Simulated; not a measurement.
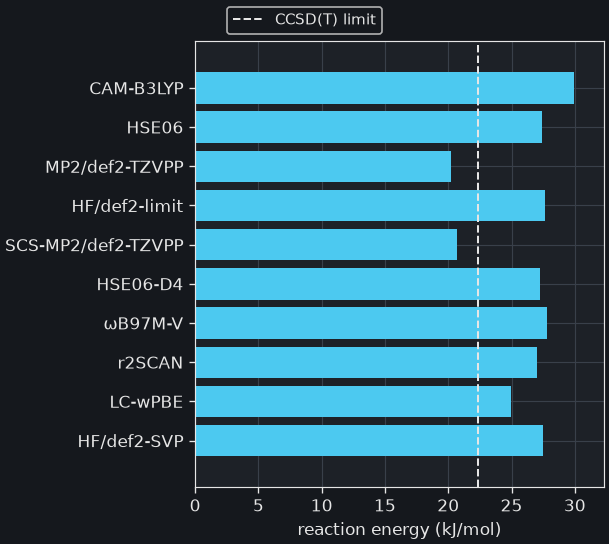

Electronic reaction energy of GeSiH₄OF₂ ([OH][Ge]([F])([F])[SiH3]) + C₂H₈BN (CBNC) → CH₄F₂GeO ([CH3][Ge]([OH])([F])[F]) + CH₈BNSi (CNB[SiH3]) (SMILES in brackets) at several levels (functionals in def2-TZVPP unless a basis is named), isolated molecules at PBE0-D4 triple-zeta geometries, minima by their frequencies, no zero-point or thermal terms. The line is frozen-core CCSD(T) at the basis limit (MP2 extrapolated from triple and quadruple zeta, plus CCSD(T) less MP2 in a smaller set). No dispersion term is added to CAM-B3LYP, HSE06, r2SCAN and LC-wPBE. The distance of MP2/def2-TZVPP, SCS-MP2/def2-TZVPP and HF/def2-SVP to the limit includes basis error.

Q: What range do the values span, the line included?

A: From 20.2 kJ/mol (MP2/def2-TZVPP) to 29.9 kJ/mol (CAM-B3LYP).

Q: Which level comes closest to the line (CCSD(T) limit), and which misses most?

A: Closest SCS-MP2/def2-TZVPP (20.7 kJ/mol), against 22.3 kJ/mol; farthest CAM-B3LYP (29.9 kJ/mol).

Note: no scalar relativity up to krypton; outer-core shells are correlated without core-valence functions, which makes the correlated values less sure; one conformer of each flexible molecule.
